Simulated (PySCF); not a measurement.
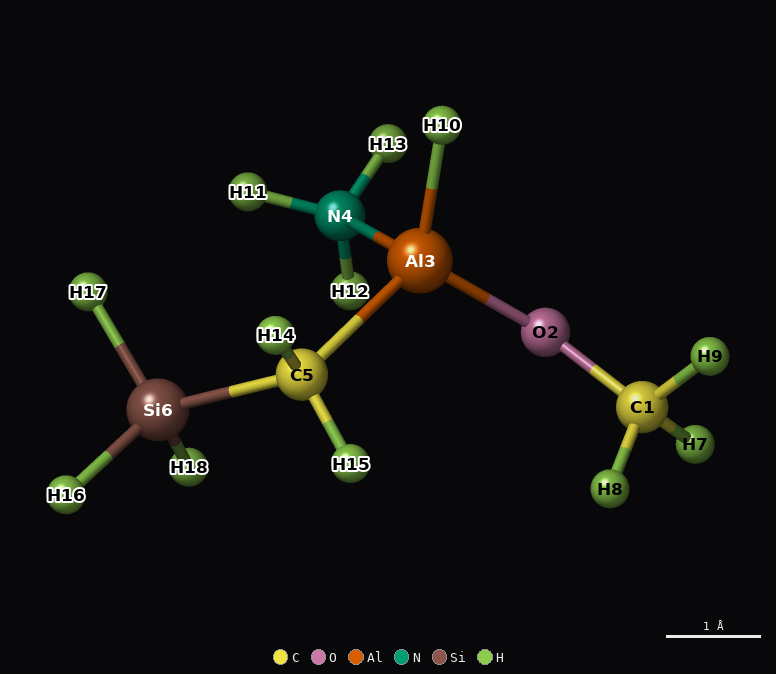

The atoms are numbered. The geometry was computed by an optimisation with PBE0-D3(BJ)/def2-SVP. No frequency run is at hand to confirm it as a minimum.

Give the bond lengths. Leave out bonds to hydrogen.

| bond | length (Å) |
| --- | --- |
| C1–O2 | 1.382 |
| O2–Al3 | 1.740 |
| Al3–N4 | 2.045 |
| Al3–C5 | 1.985 |
| C5–Si6 | 1.856 |

Timing: the PBE0-D3(BJ)/def2-SVP geometry optimisation behind this (18 atoms in its input) needed 5.7 min of wall time on one thread (processor not recorded).
